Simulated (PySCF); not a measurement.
# Run report: Be$_{2}$, single-point calculation

System: Be$_{2}$.
Method: RKS-b3lyp5/pcseg-1, stability (PySCF 2.14.0).

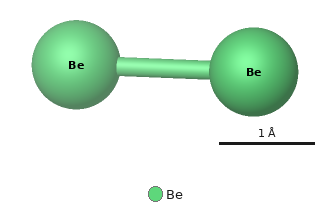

Figure 1. The structure as given in the input (ball-and-stick view, seen at a tilt). Sticks mark near contacts. Bond lengths as drawn: Be–Be 1.92 Å.

## Summary

```csv
quantity,value
outcome,converged
SCF energy,−29.287680 hartree
stability analysis,internal: stable; real -> complex: stable; RHF/RKS -> UHF/UKS: unstable
dipole moment,0.00 D
hardware,"1 CPU thread, shared host"
wall time,2.9 s
```

## Input file
```python
from pyscf import gto, dft

mol = gto.M(
    atom='Be 0 0 0; Be 0 0 1.92',
    basis='pcseg-1',
    charge=0,
    spin=0,
    verbose=3,
)
mf = dft.RKS(mol, xc='b3lyp5')
mf.grids.level = 4
mf.kernel()
mf.stability(internal=True, external=True)
mf.dip_moment()
print('orbital energies (hartree):', mf.mo_energy[..., max(0, mol.nelec[1]-3):mol.nelec[0]+3].round(4))
```

Launch command:
```bash
OMP_NUM_THREADS=1 python input.py
```

## What the program printed
```
converged SCF energy = -29.2876803145991
<class 'pyscf.dft.rks.RKS'> wavefunction is stable in the internal stability analysis
<class 'pyscf.dft.rks.RKS'> wavefunction is stable in the real -> complex stability analysis
<class 'pyscf.dft.rks.RKS'> wavefunction has an RHF/RKS -> UHF/UKS instability
Dipole moment(X, Y, Z, Debye): -0.00000,  0.00000,  0.00000
orbital energies (hartree): [-4.0631 -0.3305 -0.1659 -0.0953 -0.0953 -0.0821]
```

Hardware used: one thread of Arm Neoverse V1. The machine was shared with other jobs.
